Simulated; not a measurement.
GW calculation of SnSe

- system: SnSe (F-43m, 2 atoms in the cell)
- method: DFT, HSE06, plane waves, PAW, no spin polarisation (unnamed code)

The structure was built on a prototype by a generator. Some settings of this run were made unusual or wrong on purpose. The geometry comes from this level: r2SCAN. Figures and captions count atoms from 1; the log counts them from 0 in places.

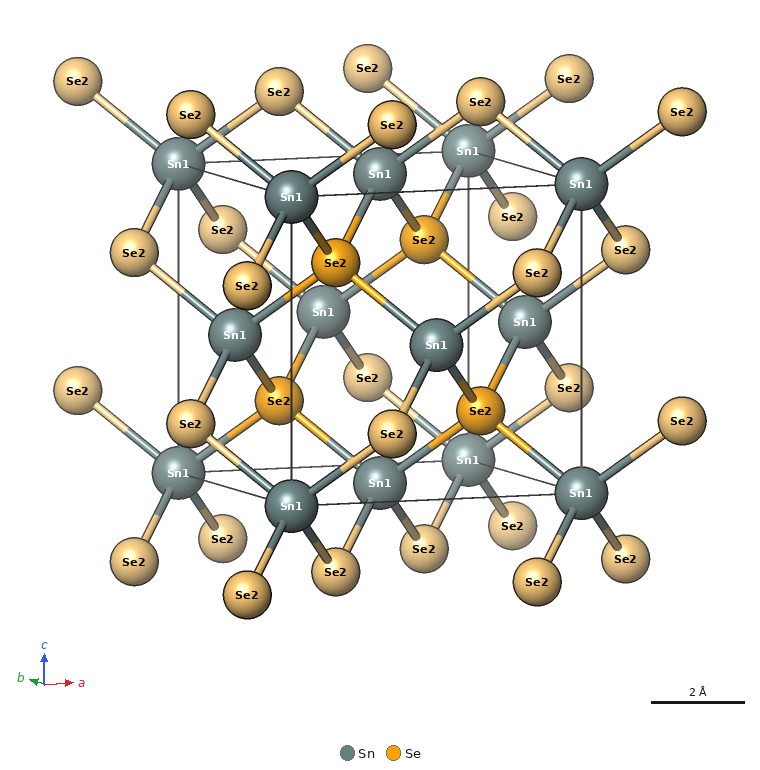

The structure as given in the input (ball-and-stick view of the cell 4 times as large as that of the calculation, set on its symmetry axes, seen slightly off an axis; neighbours outside the cell are drawn fainter; atoms are numbered from 1 in the order of the input).

### Input
```yaml
crystal:
  lattice:
    - [0.0, 3.3639842986, 3.3639842986]
    - [3.3639842986, 0.0, 3.3639842986]
    - [3.3639842986, 3.3639842986, 0.0]
  atoms:
    - { symbol: Sn, position: [0.0, 0.0, 0.0] }
    - { symbol: Se, position: [0.25, 0.25, 0.25] }
kpoints:
  mp_grid: { grid: [2, 2, 2] }
hamiltonian:
  xc: hse06
scf:
  occupations: { method: fermi_dirac, width: 0.02 }
gw:
  n_empty_bands: 120
  ecut_chi: 150
  qp_bands: [v1, c1]
  qp_kpoints: band_edges
  screening: { model: contour_deformation }
```

Command:
```bash
dft run input.yaml --threads 4 --pin off --max-ram 3686MiB --backend cpu --events-out ev --progress --plain --runs-dir out
```

### What the program printed
```
exact exchange: scf.exx.singularity resolves to wigner_seitz, which cuts the screened interaction at the faces of the exchange supercell's Wigner-Seitz cell, so that each pair interacts once, at the shortest of its separations (the periodic images that this leaves out come, for a point-like exchange hole, to about 0.024 eV on a filled level). The cut falls within the interaction's reach, and what an exchange supercell this small leaves in the energy, the band gaps and, where it is computed, the pressure is not bounded here. The exchange supercell (the smallest cell that an SCF of this deck is solved on times the 2×2×2 mesh of the exchange sum) has its nearest image at L = 9.51 Å, 1.98 times the interaction's range 1/ω = 4.81 Å. A denser mesh of the exchange sum (kpoints.mp_grid; where a k-mesh is refused, the cell repeated along its short axes), shrinks what is left. The k-mesh (kpoints.mp_grid) can leave an error of its own, as it does under a semilocal functional: two runs of this structure under PBE, one on that k-mesh and one on a denser one or on the cell repeated (per cell), show about how large it is in the energy; in a metal the hybrid's can be larger than they show. Converge the k-mesh under the hybrid itself. See scf.exx.q_mesh
Engine: dft, x86_64-unknown-linux-gnu
Pseudopotentials: kind: paw
Pseudopotential: Sn, paw, valence charge 14, recommended cutoff 420 eV (normal), Sn.paw
Pseudopotential: Se, paw, valence charge 16, recommended cutoff 420 eV (normal), Se.paw
Functional definition: HSE06
  parameter a = 0.25
  parameter omega = 0.11/bohr
  exchange = pbe_x - a*pbe_x_sr(omega) + a*exact_x_sr(omega)
  correlation = pbe_c
Crystal: 2 atoms, lattice volume = 76.136 Å³
Basis set: ecut = 420 eV, 1459 PW (Γ)
Bands: 19, of which v1, the nominal top of the filled ones, is band 15 counted from 1 (14 counted from 0)
Symmetry: 24 space group operations
Space group: F-43m (ITA 216), of the structure as read, at distance tolerance 4.2e-5 Å
k-points: 3 of 8
Non-local potential: Sn, projectors of the file, l = 0: 2, l = 1: 2, l = 2: 2, l = 3: 2
Non-local potential: Se, projectors of the file, l = 0: 2, l = 1: 2, l = 2: 3, l = 3: 1
PAW form: soft (Blöchl's): semilocal exchange-correlation on the pseudo side does not see the compensation charge
PAW frozen core: Sn, regenerated for the run's functional, and the local potential with it (the file was generated under x = pbe(κ = 0.804, μ = 0.2195149727645171), c = pbe(β = 0.06672455060314922))
PAW frozen core: Se, regenerated for the run's functional, and the local potential with it (the file was generated under x = pbe(κ = 0.804, μ = 0.2195149727645171), c = pbe(β = 0.06672455060314922))
PAW one-centre angular grid: Sn, 590 points (default); XC on 64 Gauss nodes
PAW one-centre angular grid: Se, 590 points (default); XC on 64 Gauss nodes
Initial density: superposition of atomic densities (neutral atoms: chi_scale 0, normalization atom), corrected by the library's trained network
Initial wavefunctions: pseudopotential atomic-orbital guess
Functional: x = pbe(κ = 0.804, μ = 0.2195149727645171), c = pbe(β = 0.06672455060314922), warm-up for x = pbe(κ = 0.804, μ = 0.2195149727645171) + 0.25 (exact − pbe) at short range (hse, ω = 0.20786987370883472 Å⁻¹), c = pbe(β = 0.06672455060314922); HSE06 as pw.x's `hse` composes it (authors' and Libxc's form: `xc: wpbeh`)
SCF iter   1: F=—  HF=-11494.008517 eV  |F-HF|=—  |Δ(HF+E_count)|=         —  Δρ=3.44e-3  dr2=2.23e-2  ethr=1.77e-3  ⟨swp⟩=7.3  Hψ=222  notcnv=0
preconditioner: auto → none  [insulator: Δε(μ)=0.670 eV  Ē_g=17.035 eV  σ=0.020 eV  W_gap=1.00  n_scr=14 (ndim 8)  ℏωp=19.0 eV  f_vac=0.191  D(μ)=0.00/eV (n_scr^D=0)]
SCF iter   2: F=—  HF=-11494.009018 eV  |F-HF|=—  |Δ(HF+E_count)|=   5.01e-4  Δρ=2.01e-3  dr2=4.13e-3  ethr=7.43e-5  ⟨swp⟩=4.3  Hψ=144  notcnv=0  defer=2
SCF iter   3: F=—  HF=-11494.009722 eV  |F-HF|=—  |Δ(HF+E_count)|=   7.04e-4  Δρ=7.30e-4  dr2=8.95e-4  ethr=1.38e-5  ⟨swp⟩=3.7  Hψ=141  notcnv=0  defer=1
SCF iter   4: F=—  HF=-11494.010319 eV  |F-HF|=—  |Δ(HF+E_count)|=   5.96e-4  Δρ=2.52e-4  dr2=9.38e-5  ethr=2.98e-6  ⟨swp⟩=3.7  Hψ=118  notcnv=0  defer=1
iter 5 solved again at ethr=1.14e-8 eV; its pass at ethr=3.13e-7 eV (dr2=3.41e-6 eV) is discarded
SCF iter   5: F=-11494.010419 eV  HF=-11494.010414 eV  |F-HF|=4.72e-6  |Δ(HF+E_count)|=   9.57e-5  Δρ=5.96e-5  dr2=3.37e-6  ethr=1.14e-8  ⟨swp⟩=4.0  Hψ=283  notcnv=0
SCF 1 stopped early in 5 iterations: F = -11494.010419 eV  dr2 = 3.37e-6
  greatest PAW one-centre occupation: 1.000 electrons in one spin orbital (limit 2), on the Se atom at site 1 (counted from 0), in its partial waves of l = 2
Initial density: handed on by an earlier stage of this run
Initial wavefunctions: those handed on with the density
Functional: x = pbe(κ = 0.804, μ = 0.2195149727645171) + 0.25 (exact − pbe) at short range (hse, ω = 0.20786987370883472 Å⁻¹), c = pbe(β = 0.06672455060314922); HSE06 as pw.x's `hse` composes it (authors' and Libxc's form: `xc: wpbeh`)
Exchange kernel: α = 0.2500, screened, ω = 0.2079 Å⁻¹, Wigner–Seitz truncation, v(0) = 828.4608 eV·Å³, q-mesh 2×2×2, nearest image of the exchange supercell L = 9.51 Å, pair-density grid 18×18×18, without the augmentation charges, whose exchange is taken in its separable form by FFT convolution over the k-point mesh (sized by the pseudopotential files, 27×27×27 at the most), smooth part of the exact exchange by density-matrix convolution
Frozen-core exchange: fock
SCF iter   1: F=—  HF=-11499.499895 eV  |F-HF|=—  |Δ(HF+E_count)|=         —  Δρ=3.99e-3  dr2=1.52e-2  ethr=1.12e-7  ⟨swp⟩=8.0  Hψ=311  notcnv=0
preconditioner: auto → none  [insulator: Δε(μ)=1.179 eV  Ē_g=10.097 eV  σ=0.020 eV  W_gap=1.00  n_scr=14 (ndim 8)  ℏωp=13.5 eV  f_vac=0.196  D(μ)=0.00/eV (n_scr^D=0)]
SCF iter   2: F=—  HF=-11499.491430 eV  |F-HF|=—  |Δ(HF+E_count)|=   8.46e-3  Δρ=2.12e-3  dr2=3.94e-3  ethr=1.12e-7  ⟨swp⟩=5.0  Hψ=221  notcnv=0
SCF iter   3: F=—  HF=-11499.490700 eV  |F-HF|=—  |Δ(HF+E_count)|=   7.30e-4  Δρ=6.62e-4  dr2=8.47e-4  ethr=1.12e-7  ⟨swp⟩=4.0  Hψ=206  notcnv=0
SCF iter   4: F=—  HF=-11499.495992 eV  |F-HF|=—  |Δ(HF+E_count)|=   5.29e-3  Δρ=5.99e-4  dr2=2.62e-4  ethr=1.12e-7  ⟨swp⟩=4.3  Hψ=214  notcnv=0
SCF iter   5: F=—  HF=-11499.495889 eV  |F-HF|=—  |Δ(HF+E_count)|=   1.03e-4  Δρ=9.88e-5  dr2=9.56e-6  ethr=1.12e-7  ⟨swp⟩=4.0  Hψ=150  notcnv=0
SCF iter   6: F=-11499.495937 eV  HF=-11499.495938 eV  |F-HF|=7.13e-7  |Δ(HF+E_count)|=   4.93e-5  Δρ=5.64e-5  dr2=1.74e-6  ethr=1.57e-8  ⟨swp⟩=4.0  Hψ=145  notcnv=0
SCF 2 stopped early in 6 iterations: F = -11499.495937 eV  dr2 = 1.74e-6
hybrid outer 1: dexx = +5.941e-3 eV, tail = 6.85e-5 eV
Exchange kernel: α = 0.2500, screened, ω = 0.2079 Å⁻¹, Wigner–Seitz truncation, v(0) = 828.4608 eV·Å³, q-mesh 2×2×2, nearest image of the exchange supercell L = 9.51 Å, pair-density grid 18×18×18, without the augmentation charges, whose exchange is taken in its separable form by FFT convolution over the k-point mesh (sized by the pseudopotential files, 27×27×27 at the most), smooth part of the exact exchange by density-matrix convolution
Frozen-core exchange: fock
SCF iter   1: F=—  HF=-11499.495904 eV  |F-HF|=—  |Δ(HF+E_count)|=         —  Δρ=3.81e-5  dr2=6.62e-7  ethr=1.14e-6  ⟨swp⟩=3.7  Hψ=124  notcnv=0
preconditioner: auto → none  [insulator: Δε(μ)=1.153 eV  Ē_g=10.072 eV  σ=0.020 eV  W_gap=1.00  n_scr=14 (ndim 8)  ℏωp=13.5 eV  f_vac=0.196  D(μ)=0.00/eV (n_scr^D=0)]
SCF iter   2: F=—  HF=-11499.495906 eV  |F-HF|=—  |Δ(HF+E_count)|=   1.48e-6  Δρ=2.27e-5  dr2=2.53e-7  ethr=1.99e-9  ⟨swp⟩=4.0  Hψ=193  notcnv=0
SCF iter   3: F=-11499.495906 eV  HF=-11499.495906 eV  |F-HF|=3.69e-9  |Δ(HF+E_count)|=   4.25e-8  Δρ=8.98e-6  dr2=2.79e-8  ethr=7.49e-10  ⟨swp⟩=3.0  Hψ=110  notcnv=0
SCF 3 converged in 3 iterations: F = -11499.495906 eV  dr2 = 2.79e-8
```

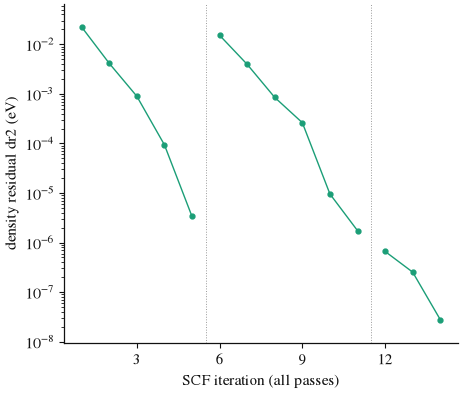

Convergence of the self-consistent field: density residual dr2 against the SCF iteration. The run starts with a semilocal functional; after that each stretch between dotted lines is one SCF of the hybrid functional between two exact rebuilds of the exchange operator by the outer loop. Early passes are stopped at a loose threshold. The passes take 5, 6 and 3 iterations.

```
hybrid outer 2: dexx = +4.466e-7 eV, tail = 9.05e-8 eV, Δε = 3.14e-3 eV (about 2.35e-4 eV left of the loop's levels)
NSCF: frozen V_eff on 3 k-points
Exchange-term sweep: 0 of 3 (spin, k) points
Exchange-term sweep: 1 of 3 (spin, k) points
Exchange-term sweep: 2 of 3 (spin, k) points
Exchange-term sweep: 3 of 3 (spin, k) points
G₀W₀ screening: q 1/3
G₀W₀ screening: q 2/3
G₀W₀ screening: q 3/3
G₀W₀ self-energy: k 1/3
G₀W₀ self-energy: k 2/3
G₀W₀ self-energy: k 3/3
NSCF: frozen V_eff on 1 k-points
NSCF: frozen V_eff on 1 k-points
hybrid SCF converged: 2 outer / 9 inner (+5 warm-up), last move |dexx| = 4.47e-7 eV, tail = 9.05e-8 eV
Stability not checked: this state was not tested for a lower state beside it, because the functional holds exact exchange (a hybrid, or Hartree-Fock), whose exchange loop this test does not read (fock_operator; see scf.lower_state_search)
Free energy (F): -11499.495906 eV
Frozen-core exchange: fock
Harris-Foulkes:  -11499.495906 eV  (|F-HF|=3.69e-9)
Internal energy: -11499.495906 eV  (E = F + TS)
E sigma→0 (E₀):  -11499.495906 eV
Fermi energy:    5.113992 eV
--- Per-component energies (eV) ---
  E_band       = -660.141928
  E_kinetic    = 299.799259
  E_local      = -4132.623232  (includes V_loc(G=0)·N_el)
  E_nonlocal   = -630.233675
  E_hartree    = 2100.624244
  E_xc         = -384.000231
  E_vxc        = -154.749527  (∫ρ·V_xc dr)
  E_exx        = -104.098228  (= α·E_x^exact, valence–valence)
  E_paw        = -6045.988681  (= ΣΔE_a)
  E_vpaw       = -35.382324  (= ΣTr[D̂ρ^β])
  E_aug_tail   = -0.000578  (compensation charges beyond the density's cutoff)
  E_ewald      = -2602.162676
  E_core_change = -0.812107  (= ΣΔE_core)
  E_smearing   = -0.000000  (= −TS)
  E_closure    = -0.000000  (closes the sum)
  Σ components = -11499.495906   (vs F -11499.495906, Δ=0.00e0)
--- Band table (eV) ---
  k-point 0: bands = ["-46.3186", "-46.3186", "-46.3186", "-46.3168", "-46.3168", "-18.8421", "-18.8421", "-18.8421", "-18.8232", "-18.8232", "-9.4283", "-0.4344", "2.5640", "2.5640", "2.5640", "7.2113", "7.2113"]
  k-point 1: bands = ["-46.3188", "-46.3187", "-46.3187", "-46.3167", "-46.3167", "-18.8442", "-18.8386", "-18.8386", "-18.8224", "-18.8224", "-8.9105", "-2.6888", "2.0230", "2.0230", "2.9274", "8.0232", "8.0232"]
  k-point 2: bands = ["-46.3188", "-46.3188", "-46.3187", "-46.3167", "-46.3166", "-18.8497", "-18.8342", "-18.8342", "-18.8258", "-18.8208", "-8.7232", "-3.0135", "1.2922", "1.2922", "4.5376", "5.6904", "10.3419"]
  guard bands above this table: 2 of the run's 19 bands. The solve was not asked for them (output.publish_guard_bands: true or output.eigenvalues: true publishes all)
--- G₀W₀: contour deformation, 7 samples at zero and on the imaginary axis and 1 off it, 8 q-points, 120 empty bands' worth ---
  eigenvalues of the whole cell's RPA ε∞ on this k-mesh (on a slab, of 1 + 4πα/V) = 4.2650, 4.2650, 4.2650; static W/v taken at q = 0 is 0.234466
  bands read: the sum over 135 bands ends inside a degenerate multiplet in 2 slots, whose members it reads at an even weight; the widest, k=0: bands 134 to 136 (counted from 1) at 2/3 each
  gw.qp_kpoints: band_edges: 3 of 3 stored k-points solved, in 1 pass; an edge of the gap read off the rows below is read off those points alone
    ik  band        ε_KS         Σx   Σc(E_QP)       V_xc       Z   E_QP_lin       E_QP  E_QP is
     0    15      2.5640   -17.1266     2.1935   -14.7178  0.7416     2.3479     2.3487  root
     0    16      7.2113    -6.9221    -3.6264   -10.7554  0.7701     7.4190     7.4182  root
     1    15      2.9274   -14.4822     1.2600   -12.8467  0.7563     2.5484     2.5518  root
     1    16      8.0232    -6.8118    -3.7808   -10.7317  0.7437     8.1631     8.1623  root
     2    15      4.5376   -15.1433     1.1242   -13.6397  0.7705     4.1561     4.1582  root
     2    16      5.6904    -5.5879    -3.4095    -9.0408  0.7864     5.7339     5.7338  root
```

### Outcome

```csv
quantity,value
outcome,converged
space group (tolerance 0.01 Å),F-43m (216)
electrons treated,30
free energy,−11499.4959 eV
Fermi energy,5.114 eV
gap on the k-point mesh,1.15 eV
quasiparticle gap on the mesh,1.58 eV
hardware,"4 threads of an x86-64 CPU, shared host"
wall time,37 s (CPU time 71 s)
peak memory,0.51 GiB
```

### Diagnosis

Some settings of this run were drawn to be unusual or wrong. It converged; results that depend on the unusual settings are not reference values. The GW levels are not extrapolated in basis or mesh. Warnings of the run: the mesh for exact exchange is coarse.
